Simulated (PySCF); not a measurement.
# Be2O2 ((BeO)2 ring) at 3 levels

We compute a comparison of 3 runs (B1LYP-D3(BJ)/DZVP2, B1LYP/DZVP2, CCSD(T)/6-311+G*) of Be2O2 ((BeO)2 ring). Input form: a Python script.

The calculation is run with PySCF 2.14.0.

## Step 1: The system as given

Be2O2 has 4 atoms, charge 0, and is taken as a singlet. Geometry: a GFN2-xTB relaxation, a rough one for these elements and not checked as a minimum.

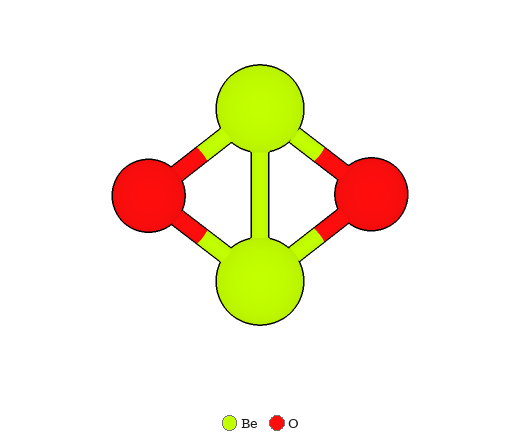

The structure, seen from a chosen angle (beryllium green, oxygen red).

## Step 2: Energy and one-electron properties at B1LYP-D3(BJ)/DZVP2 (run 1)

File input.py:

```python
import numpy
from pyscf import gto, scf, dft, lo

molecule = gto.M(
    atom='''
Be
O 1 1.504339
Be 2 1.504381 1 74.24042
O 1 1.504104 2 105.77913 3 0.01645
''',
    max_memory=1860,
    spin=0,
    basis='dzvp2',
    verbose=4,
)

calc0 = dft.RKS(molecule, xc='b1lyp')
calc0.disp = 'd3bj'
calc0.kernel()

energy = calc0.e_tot
print(f'total energy: {energy:.8f} hartree')
dip = calc0.dip_moment()
pop, q = calc0.mulliken_pop()
quad = calc0.quad_moment()
occ = calc0.mo_coeff[:, calc0.mo_occ > 0]
iaos = lo.vec_lowdin(lo.iao.iao(molecule, occ), calc0.get_ovlp())
c = iaos.T @ calc0.get_ovlp() @ occ
pop_iao, q_iao = scf.hf.mulliken_pop(lo.iao.reference_mol(molecule), (c * calc0.mo_occ[calc0.mo_occ > 0]) @ c.T, numpy.eye(c.shape[0]), verbose=0)
print('IAO charges', numpy.round(q_iao, 4))
```

Command:

```bash
$ OMP_NUM_THREADS=1 python input.py
```

Standard output:

```text
PySCF version 2.14.0

[... 72 lines left out ...]
converged SCF energy = -179.915474136784
total energy: -179.91547414 hartree
Dipole moment(X, Y, Z, Debye):  0.00211, -0.00158,  0.00200
[... 58 lines left out ...]
IAO charges [ 1.5714 -1.5713  1.5712 -1.5713]
```

Run time: 5.1 s. Hardware: 1 thread of Intel Xeon Platinum 8259CL at 2.50GHz (Skylake/Cascade Lake), shared host; peak memory 0.23 GiB.

Atomic charges (e):

| atom | Mulliken | IAO |
| --- | --- | --- |
| Be1 | +0.597 | +1.571 |
| O2 | -0.597 | -1.571 |
| Be3 | +0.598 | +1.571 |
| O4 | -0.597 | -1.571 |

## Step 3: Energy and one-electron properties at B1LYP/DZVP2 (run 2)

File run.py:

```python
import numpy
from pyscf import gto, scf, dft, lo

molecule = gto.Mole()
molecule.atom = '''
Be
O 1 1.504339
Be 2 1.504381 1 74.24042
O 1 1.504104 2 105.77913 3 0.01645
'''
molecule.basis = 'dzvp2'
molecule.charge = 0
molecule.max_memory = 1860
molecule.verbose = 4
molecule.build()

mf = dft.RKS(molecule, xc='b1lyp')
mf.kernel()

e_tot = mf.e_tot
print('Final energy', e_tot)
mf.analyze()
quad = mf.quad_moment()
occ = mf.mo_coeff[:, mf.mo_occ > 0]
iaos = lo.vec_lowdin(lo.iao.iao(molecule, occ), mf.get_ovlp())
c = iaos.T @ mf.get_ovlp() @ occ
pop_iao, q_iao = scf.hf.mulliken_pop(lo.iao.reference_mol(molecule), (c * mf.mo_occ[mf.mo_occ > 0]) @ c.T, numpy.eye(c.shape[0]), verbose=0)
print('IAO charges', numpy.round(q_iao, 4))
```

Command:

```bash
$ OMP_NUM_THREADS=1 python run.py
```

Standard output:

```text
PySCF version 2.14.0

[... 73 lines left out ...]
Total Energy =                        -179.910428789967142
[... 8 lines left out ...]
MO #2   energy= -19.1542239467605  occ= 2
[... 6 lines left out ...]
MO #9   energy= -0.341131660946511 occ= 2
[... 6 lines left out ...]
MO #16  energy= 0.131738892208985  occ= 0
[... 6 lines left out ...]
MO #23  energy= 0.453192315117568  occ= 0
[... 6 lines left out ...]
MO #30  energy= 0.637107380395289  occ= 0
[... 6 lines left out ...]
MO #37  energy= 1.25700496054064   occ= 0
[... 6 lines left out ...]
MO #44  energy= 2.05956286878259   occ= 0
[... 63 lines left out ...]
Dipole moment(X, Y, Z, Debye):  0.00211, -0.00158,  0.00200
[... 2 lines left out ...]
IAO charges [ 1.5714 -1.5713  1.5712 -1.5713]
```

Run time: 3.3 s. Hardware: 1 thread of Intel Xeon Platinum 8259CL at 2.50GHz (Skylake/Cascade Lake), shared host; peak memory 0.23 GiB.

Atomic charges (e):

| atom | Mulliken | IAO |
| --- | --- | --- |
| Be1 | +0.597 | +1.571 |
| O2 | -0.597 | -1.571 |
| Be3 | +0.598 | +1.571 |
| O4 | -0.597 | -1.571 |

## Step 4: A single-point energy at CCSD(T)/6-311+G(d) (run 3)

File mol.xyz:

```xyz
4

Be    -0.455680    -0.504710    -0.601320
O      1.035230    -0.325600    -0.511090
Be     0.455870     0.504690     0.601620
O     -1.035430     0.325610     0.510790
```

File input.py:

```python
from pyscf import gto, scf, cc

mol = gto.M(
    atom='mol.xyz',
    symmetry=True,
    charge=0,
    basis='6-311+g*',
    max_memory=1860,
    verbose=4,
)

myscf = scf.RHF(mol)
myscf.kernel()

mycc = cc.CCSD(myscf, frozen=2)
mycc.kernel()
e_t = mycc.ccsd_t()
e_final = mycc.e_tot + e_t
print('E(%s) = %.9f' % ('CCSD(T)', e_final))
myscf.analyze()
```

Command:

```bash
$ OMP_NUM_THREADS=1 python input.py
```

Standard output:

```text
PySCF version 2.14.0

[... 64 lines left out ...]
converged SCF energy = -179.145123789002
[... 41 lines left out ...]
MO #4   energy= -4.69067487732597  occ= 2
[... 11 lines left out ...]
MO #16  energy= 0.055620564153381  occ= 0
[... 11 lines left out ...]
MO #28  energy= 0.239533891084967  occ= 0
[... 11 lines left out ...]
MO #40  energy= 0.499283747275607  occ= 0
[... 11 lines left out ...]
MO #52  energy= 1.15094398353395   occ= 0
[... 11 lines left out ...]
MO #64  energy= 1.52017409908861   occ= 0
[... 11 lines left out ...]
MO #76  energy= 3.75021026217346   occ= 0
[... 11 lines left out ...]
MO #88  energy= 51.7334175126276   occ= 0
[... 95 lines left out ...]
Dipole moment(X, Y, Z, Debye):  0.00233,  0.00031,  0.00313
```

Wall time 28 s (1 thread of Intel Xeon Platinum 8259CL at 2.50GHz (Skylake/Cascade Lake), shared host); peak memory 0.46 GiB.

## Step 5: All runs side by side

| run | level | task | integration grid | symmetry | energy (Eh) | dipole moment (D) of the reference | HOMO energy (eV) | LUMO energy (eV) | wall time |
| --- | --- | --- | --- | --- | --- | --- | --- | --- | --- |
| 1 | B1LYP-D3(BJ)/DZVP2 | properties | 3 | no | -179.915474 | 0.00 | -7.16 | -2.56 | 5.1 s |
| 2 | B1LYP/DZVP2 | properties | 3 | no | -179.910429 | 0.00 | -7.16 | -2.56 | 3.3 s |
| 3 | CCSD(T)/6-311+G* | energy | – | yes | -179.676587 | 0.00 | -11.07 | -0.28 | 28 s |

## Step 6: What came out

| quantity | value |
| --- | --- |
| run 3: total energy | -179.67659 Eh |
| run 3: dipole moment (Hartree–Fock density) | 0.00 D |
| run 3: HOMO energy (Hartree–Fock orbitals) | -11.07 eV |
| run 3: LUMO energy (Hartree–Fock orbitals) | -0.28 eV |
| run 3: HOMO–LUMO gap (Hartree–Fock orbitals) | 10.79 eV |
| run 3: correlation energy (2 core orbitals frozen) | -531.5 mEh |
| run 3: (T) correction | -19.06 mEh |
| run 3: T1 diagnostic | 0.018 |

Totals of different functionals can't be ranked against each other. All runs together took 36 s, the longest 28 s.
